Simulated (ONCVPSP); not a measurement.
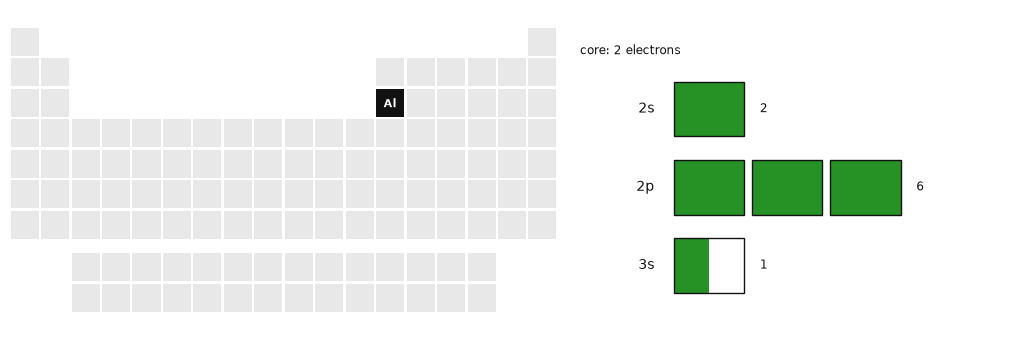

Left, the place of aluminium in the periodic table; right, the valence shells of the reference configuration: a box for each of the 2l + 1 orbitals, shaded by the share of the shell that is filled, with the electron count at the right.

**Pseudopotential generation, with input and output: Al**

Aluminium (Al, Z = 13), core [He], reference valence 2s2 2p6 3s1 (an ion of charge +2), valence charge 11. Computed at this level: ONCV potential, PBEsol, scalar-relativistic, made with ONCVPSP 4.0.1.

Results in brief:

- outcome: generated
- cutoffs needed: 104 Ha and 120 Ha (the cutoffs at which the residual kinetic energy of the hardest occupied pseudo-wave falls to 1 and 0.1 mHa per electron)
- ghost test: no bound ghost flagged; no localised positive-energy state flagged
- largest excitation error: +2.4 meV (all-electron minus pseudo) for 2s2 2p6 3s0 3p3, out of 4 test configurations
- rms error of d²Exc/dni dnj: 2.12 mHa without and 2.12 mHa with the model core
- range over which the phases arctan(r R′/R) at the test radius agree within 0.05 rad (a looser test near the poles than one of phase shifts): s: over the whole range computed; p: over the whole range computed; d: over the whole range computed; f: not judged, local potential alone
- hardware: 1 CPU thread, shared host
- wall time: 4 s

Remarks:

Warnings of the program, in the generation or the tests: wellstate: negative energy specified for n= 3 l= 1.

The input:
```
# ATOM AND REFERENCE CONFIGURATION
# atsym  z   nc   nv     iexc    psfile
  Al 13.00    1    3  -116133      upf
#
#   n    l    f
    1    0    2.00
    2    0    2.00
    2    1    6.00
    3    0    1.00
#
# PSEUDOPOTENTIAL AND OPTIMIZATION
# lmax
    2
#
#   l,   rc,      ep,       ncon, nbas, qcut
    0    1.10    0.00    5    8   13.70
    1    0.95    0.00    3    7   18.30
    2    1.05    0.24    3    7   10.10
#
# LOCAL POTENTIAL
# lloc, lpopt,  rc(5),   dvloc0
    4    4    0.80    0.00
#
# VANDERBILT-KLEINMAN-BYLANDER PROJECTORs
# l, nproj, debl
    0    2    3.80
    1    2    2.10
    2    2    1.90
#
# MODEL CORE CHARGE
# icmod, fcfact, rcfact
    3    6.90    1.45
#
# LOG DERIVATIVE ANALYSIS
# epsh1, epsh2, depsh
   -6.00    5.00    0.04
#
# OUTPUT GRID
# rlmax, drl
    6.00    0.01
#
# TEST CONFIGURATIONS
# ncnf
    4
# nvcnf
#   n    l    f
    4
    2    0    2.00
    2    1    6.00
    3    0    2.00
    3    1    1.00
#
    3
    2    0    2.00
    2    1    6.00
    3    0    2.00
#
    3
    2    0    2.00
    2    1    6.00
    3    0    0.00
#
    4
    2    0    2.00
    2    1    6.00
    3    0    0.00
    3    1    3.00
#
```

Launched with:
```bash
oncvpsp.x < Al.dat > Al.out
```

Output (extracts):
```
ONCVPSP  (Optimized Norm-Conservinng Vanderbilt PSeudopotential)
scalar-relativistic version 4.0.1

#   n    l    f        energy (Ha)
    1    0    2.00    -5.6188120E+01
    2    0    2.00    -4.7201415E+00
    2    1    6.00    -3.3127287E+00
    3    0    1.00    -8.6914416E-01

Reference configufation results
  iterations    26
  all-electron total energy (Ha)   -2.41280807D+02

Begin loop to  construct optimized pseudo wave functions
and semi-local pseudopoentials for all angular momenta

Calculating optimized projector #   1

 for l=   0

    Fraction of norm inside rc  0.941229
    Optimizing pswf for qcut=  13.69 a_B^-1,  ecut=  93.72 Ha
    Residual kinetic energy error=  1.68D-07 Ha

    Energy error per electron        Cutoff
         Ha          eV             Ha
         0.01000     0.27211       19.28
         0.00100     0.02721       51.22
         0.00010     0.00272       66.56
         0.00001     0.00027       77.95

Calculating optimized projector #   2

 for l=   0

    Fraction of norm inside rc  0.057042
    Optimizing pswf for qcut=  13.69 a_B^-1,  ecut=  93.72 Ha
    Residual kinetic energy error=  8.94D-08 Ha

    Energy error per electron        Cutoff
         Ha          eV             Ha
         0.01000     0.27211       14.11
         0.00100     0.02721       37.21
         0.00010     0.00272       59.58
         0.00001     0.00027       73.73

WARNING wellstate: negative energy specified for n= 3 l=  1
WARNING scattering state with energy  0.25000000
WARNING will be used for the first projector

   Wellstate for l =  1  n =  4
     eigenvalue =   0.2500
     asymptotic potential =   0.7500
     half-point radius =  3.5495

Calculating optimized projector #   1

 for l=   1

    Fraction of norm inside rc  0.872266
    Optimizing pswf for qcut=  18.32 a_B^-1,  ecut= 167.85 Ha
    Residual kinetic energy error=  4.68D-09 Ha

    Energy error per electron        Cutoff
         Ha          eV             Ha
         0.01000     0.27211       84.03
         0.00100     0.02721      103.73
         0.00010     0.00272      120.35
         0.00001     0.00027      134.66

Calculating optimized projector #   2

 for l=   1

    Fraction of norm inside rc  0.024432
    Optimizing pswf for qcut=  18.32 a_B^-1,  ecut= 167.85 Ha
    Residual kinetic energy error=  1.98D-09 Ha

    Energy error per electron        Cutoff
         Ha          eV             Ha
         0.01000     0.27211       60.57
         0.00100     0.02721       86.21
         0.00010     0.00272      107.40
         0.00001     0.00027      124.65

   Wellstate for l =  2  n =  4
     eigenvalue =   0.2400
     asymptotic potential =   0.7400
     half-point radius =  4.9024

   Wellstate for l =  2  n =  5
     eigenvalue =   2.1400
     asymptotic potential =   2.6400
     half-point radius =  3.2388

Calculating optimized projector #   1

 for l=   2

    Fraction of norm inside rc  0.027678
    Optimizing pswf for qcut=  10.11 a_B^-1,  ecut=  51.06 Ha
    Residual kinetic energy error=  4.06D-06 Ha

    Energy error per electron        Cutoff
         Ha          eV             Ha
         0.01000     0.27211       12.42
         0.00100     0.02721       25.84
         0.00010     0.00272       37.71
         0.00001     0.00027       47.13

Calculating optimized projector #   2

 for l=   2

    Fraction of norm inside rc  0.060868
    Optimizing pswf for qcut=  10.11 a_B^-1,  ecut=  51.06 Ha
    Residual kinetic energy error=  3.01D-05 Ha

    Energy error per electron        Cutoff
         Ha          eV             Ha
         0.01000     0.27211       21.94
         0.00100     0.02721       35.47
         0.00010     0.00272       46.06
         0.00001     0.00027       58.49

Construct Vanderbilt / Kleinmman-Bylander projectors

B matrix Hermiticity error, ll=   0
   1   2    3.6259E-04

  Orthonormal projector coefficients  4.7589E+00 -4.9301E-01

B matrix Hermiticity error, ll=   1
   1   2   -2.3264E-04

  Orthonormal projector coefficients -1.8727E+01 -4.3488E+00

B matrix Hermiticity error, ll=   2
   1   2    2.0473E-05

  Orthonormal projector coefficients -4.1873E+00 -1.0193E+00

Model core correction analysis
  based on d2Exc/dn_idn_j

d2excae - all-electron derivatives

   -7.594969D-02   -6.921675D-02   -5.757548D-03
   -6.921780D-02   -7.449985D-02   -6.481725D-03
   -5.751061D-03   -6.475211D-03   -8.038264D-02

d2excps - pseudofunction derivatives with no core correction

   -7.655362D-02   -7.354063D-02   -6.021273D-03
   -7.354141D-02   -7.604110D-02   -6.749849D-03
   -6.014961D-03   -6.743358D-03   -8.041703D-02

rms 2nd derivative error    2.119063E-03

rmatch, rhocmatch    0.2044   93.7398

Teter function model core charge with specified parameters

d2excps - pseudofunction derivatives with core correction

   -7.025270D-02   -7.120219D-02   -5.383083D-03
   -7.120197D-02   -7.460041D-02   -6.506248D-03
   -5.376492D-03   -6.499747D-03   -8.035285D-02

rms 2nd derivative error    2.124653E-03

Pseudoatom total energy  -79.645198

Diagnostic tests using Vanderbilt-Kleinman-Bylander pseudopotentials
  1 or more projectors used as specified by nproj input data

   l    rcore       rmatch      e in        delta e   norm test  slope test

   0   1.1044894   1.1380241  -4.7201415   0.0000048   1.0001696   1.0001579
   0   1.1044894   1.1380241  -0.8691442   0.0000091   1.0000407   1.0000349

   1   0.9510691   0.9799456  -3.3127287  -0.0000214   1.0001390   1.0001622
   1   0.9510691   0.9799456   0.2500000   0.0000351   1.0002669   1.0002669

   2   1.0528772   1.0848448   0.2400000  -0.0000767   1.0000924   1.0000924
   2   1.0528772   1.0848448   2.1400000  -0.0000188   1.0001547   1.0001547

 Testing for bound ghosts
   n   l    E NL Schr. Eq   E Basis Diag.   E Cutoff

   1   0       -4.720137       -4.720130    216.11
   2   0       -0.869135       -0.704935    216.11

   2   1       -3.312750       -3.312351    246.33

   3   2       -0.348905        0.099235    230.40

 Testing for highly-localized positive-energy ghosts
       l    <radius>/rc     E Basis Diag.   E Cutoff

Test configuration 0

   n   l     f        eae           eps        diff
   1   0  2.0000  -56.18811980
   2   0  2.0000   -4.72014152   -4.72013675    4.77D-06
   2   1  6.0000   -3.31272871   -3.31275009   -2.14D-05
   3   0  1.0000   -0.86914416   -0.86913511    9.06D-06

    Total energies and differences
      AE_ref= -2.41280807D+02  AE_tst= -2.41280807D+02  dif=  0.00D+00
      PS_ref= -7.96451985D+01  PS_tst= -7.96451985D+01  dif= -9.95D-14
      PSP excitation error=  9.95D-14

Test configuration 1

   n   l     f        eae           eps        diff
   1   0  2.0000  -55.41186529
   2   0  2.0000   -3.96331035   -3.96267219    6.38D-04
   2   1  6.0000   -2.55552771   -2.55574663   -2.19D-04
   3   0  2.0000   -0.28352285   -0.28349302    2.98D-05
   3   1  1.0000   -0.09884027   -0.09884846   -8.19D-06

    Total energies and differences
      AE_ref= -2.41280807D+02  AE_tst= -2.42196117D+02  dif= -9.15D-01
      PS_ref= -7.96451985D+01  PS_tst= -8.05605138D+01  dif= -9.15D-01
      PSP excitation error=  4.91D-06

Test configuration 2

   n   l     f        eae           eps        diff
   1   0  2.0000  -55.72368339
   2   0  2.0000   -4.26961474   -4.26894053    6.74D-04
   2   1  6.0000   -2.86222184   -2.86201909    2.03D-04
   3   0  2.0000   -0.54295255   -0.54291690    3.57D-05

    Total energies and differences
      AE_ref= -2.41280807D+02  AE_tst= -2.41985320D+02  dif= -7.05D-01
      PS_ref= -7.96451985D+01  PS_tst= -8.03497046D+01  dif= -7.05D-01
      PSP excitation error= -7.17D-06

Test configuration 3

   n   l     f        eae           eps        diff
   1   0  2.0000  -56.71728165
   2   0  2.0000   -5.22841763   -5.22948363   -1.07D-03
   2   1  6.0000   -3.82082949   -3.82132811   -4.99D-04

    Total energies and differences
      AE_ref= -2.41280807D+02  AE_tst= -2.40245899D+02  dif=  1.03D+00
      PS_ref= -7.96451985D+01  PS_tst= -7.86102357D+01  dif=  1.03D+00
      PSP excitation error= -5.45D-05

Test configuration 4

   n   l     f        eae           eps        diff
   1   0  2.0000  -55.54393606
   2   0  2.0000   -4.09229561   -4.09251411   -2.18D-04
   2   1  6.0000   -2.68346535   -2.68498422   -1.52D-03
   3   1  3.0000   -0.14210431   -0.14211215   -7.84D-06

    Total energies and differences
      AE_ref= -2.41280807D+02  AE_tst= -2.41813724D+02  dif= -5.33D-01
      PS_ref= -7.96451985D+01  PS_tst= -8.01782031D+01  dif= -5.33D-01
      PSP excitation error=  8.71D-05
```

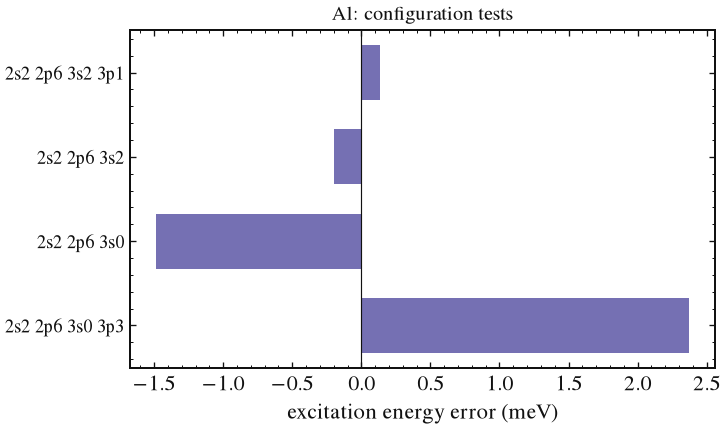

Errors, all-electron minus pseudo, of the energies of valence configurations relative to the unpolarised reference 2s2 2p6 3s1.

- Worst configuration: 2s2 2p6 3s0 3p3 (neutral): the error is +2.4 meV on an all-electron energy of -14.50 eV relative to the reference, or 0.016 %.
- Configurations within 10 meV and within 50 meV: 4 and 4 of 4.
- Errors in meV: 2s2 2p6 3s2 3p1: +0.1; 2s2 2p6 3s2: -0.2; 2s2 2p6 3s0: -1.5; 2s2 2p6 3s0 3p3: +2.4.

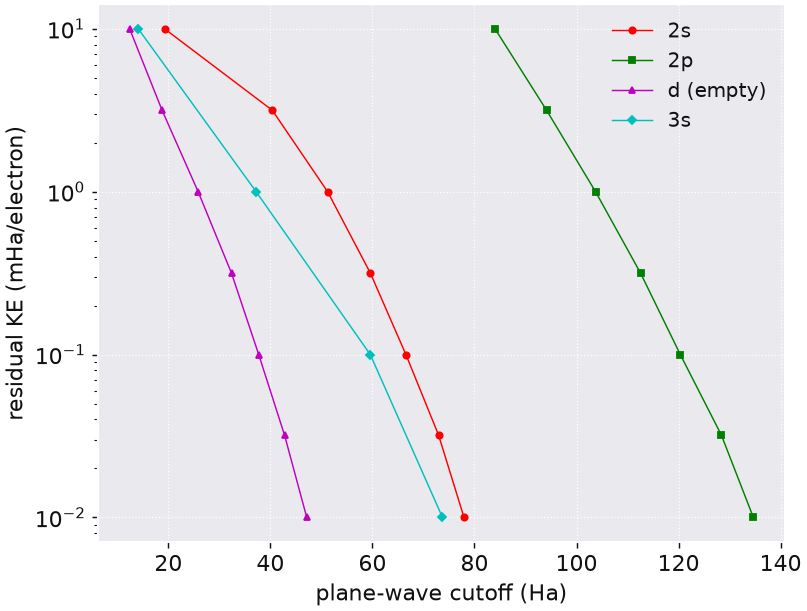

Residual kinetic energy of the pseudo-waves (the first of each channel, and further valence shells) beyond the plane-wave cutoff, as the generator prints it.

- Cutoffs for the occupied states: 104 Ha for 1 mHa and 120 Ha for 0.1 mHa per electron. The first is set by 2p.
- Cutoffs for 1 mHa per electron: 2p: 104 Ha; 2s: 51 Ha; 3s: 37 Ha; d (empty): 26 Ha.
- Hardest wave at 1 mHa per electron: 2p, with rc = 0.95 bohr and qcut = 18.3 1/bohr. The optimisation minimises, but can't always remove, the kinetic energy above qcut²/2 = 167.4 Ha, and a larger rc would as a rule soften the wave at some cost in transferability.

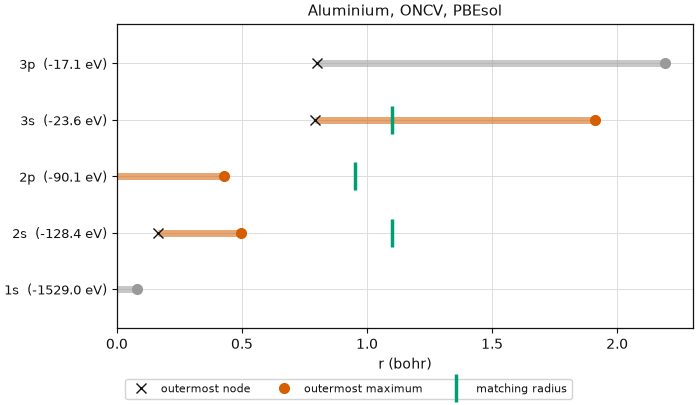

Outer shells of the all-electron reference atom: each bar runs from the outermost node (or the nucleus) to the outermost maximum of u(r); the tick is the radius chosen for the pseudo-wave. Shells without a tick have no pseudo-wave of their own. Levels, nodes and maxima are from ld1.x, scalar-relativistic.

- Radii against the shells: 2s: 1.10 bohr, outside the maximum; 2p: 0.95 bohr, outside the maximum; 3s: 1.10 bohr, between node and maximum.

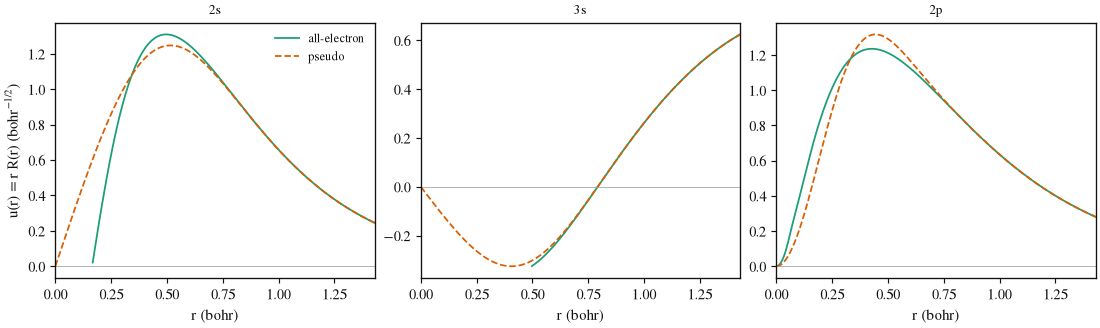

Partial waves u(r) = r R(r), all-electron (solid) and pseudo (dashed). The innermost oscillations of some all-electron curves aren't drawn. Reference configuration 2s2 2p6 3s1.

- Matching radii: 2s at 1.10 bohr; 3s at 1.10 bohr; 2p at 0.95 bohr. The curves merge smoothly, so the plot gives these only roughly.
- Nodes of the pseudo-waves: 2s has no node; 3s has a node at about 0.8 bohr; 2p has no node. A node in 3s is expected, since a lower shell of the same l is also in the valence and the two must stay orthogonal.
- Cutoffs needed: 104 Ha (loose) and 120 Ha (tight), as the cutoffs at which the residual kinetic energy of the hardest occupied pseudo-wave falls to 1 and 0.1 mHa per electron.

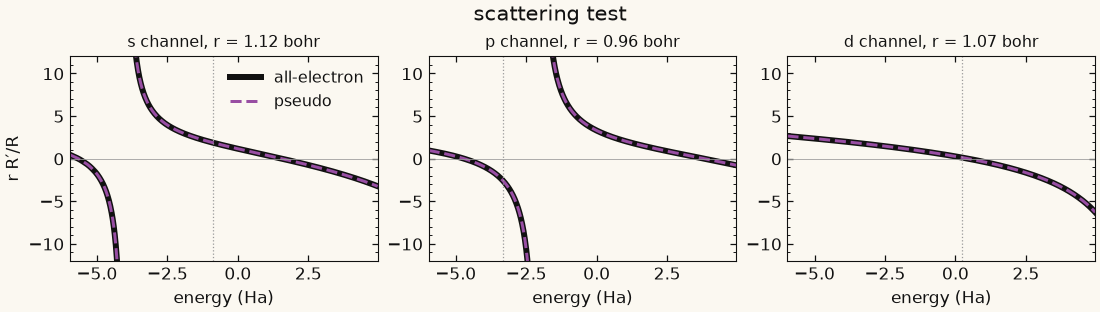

Logarithmic derivatives r R′/R at the test radius against energy, all-electron atom (solid) and pseudo-atom (dashed). Here R(r) is the radial function. The dotted line marks the reference energy of the channel. Not drawn: f: not judged.

- Poles, where the radial function vanishes at the test radius: s: all-electron at -4.0 Ha, pseudo at -4.0 Ha; p: all-electron at -2.1 Ha, pseudo at -2.1 Ha; d: all-electron at no energy in the range, pseudo at no energy in the range.
- Zeros of the logarithmic derivative: s: all-electron -5.7 and 1.5 Ha, pseudo -5.7 and 1.5 Ha; p: all-electron -4.7 and 3.8 Ha, pseudo -4.7 and 3.8 Ha; d: all-electron 0.4 Ha, pseudo 0.4 Ha.
- Ghost states: the plot shows none: pseudo and all-electron curves have the same branches in all channels drawn. The separate test gives: no bound ghost flagged; no localised positive-energy state flagged.
